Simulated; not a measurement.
**Single-point calculation, with input and output: CuP**

- system: CuP (2 atoms in the cell)
- method: DFT, r2SCAN, plane waves, PAW

The structure was built on a prototype by a generator; it need not be a known phase.

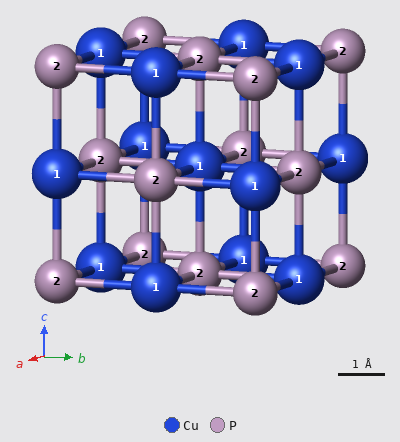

The structure as given in the input (ball-and-stick view of the cell 4 times as large as that of the calculation, set on its symmetry axes, seen slightly off an axis; atoms are numbered from 1 in the order of the input). An atom can appear more than once, as a periodic image. Near neighbours in the periodic cell (some may lie outside the picture): Cu has 6 P at 2.41 Å; P has 6 Cu at 2.41 Å.

**The input**
```yaml
crystal:
  lattice:
    - [0.0, 2.4078627738, 2.4078627738]
    - [2.4078627738, 0.0, 2.4078627738]
    - [2.4078627738, 2.4078627738, 0.0]
  atoms:
    - { symbol: Cu, position: [0.5, 0.5, 0.5] }
    - { symbol: P, position: [0.0, 0.0, 0.0] }
basis:
  ecutwfc: 500
  ecutrho_ratio: 4
kpoints:
  mp_grid: { grid: [12, 12, 12] }
hamiltonian:
  xc: r2scan
scf:
  occupations: { method: gaussian, width: 0.05 }
  mixing: { algorithm: broyden, beta: 1.5, ndim: 1, preconditioner: none }
  max_iter: 60
output:
  forces: true
  stress: true
```

Run as:
```bash
dft run input.yaml --threads 2 --pin off --max-ram 2662MiB --backend cpu --events-out ev --progress --plain --runs-dir out
```

**The program's output**
```
Error: invalid value for `scf.mixing.beta`: must be finite and in (0, 1]; got 1.5
```

**What the run reported**

```csv
quantity,value
outcome,refused by the program
space group (tolerance 0.01 Å),Fm-3m (225)
hardware,"2 threads of Arm Neoverse V2, 24 GiB of memory available, shared host"
```

**What went wrong**

The input was spoiled on purpose: mixing far too strong (`scf.mixing`). Undamped mixing lets the charge slosh. The program refused the input: “invalid value for `scf.mixing.beta`: must be finite and in (0, 1]; got 1.5”

The run behind this (2 atoms in its input) lasted 0.02 s of wall time on 2 threads of Arm Neoverse V2. The machine was shared, so the time is rough. The program was a development build.
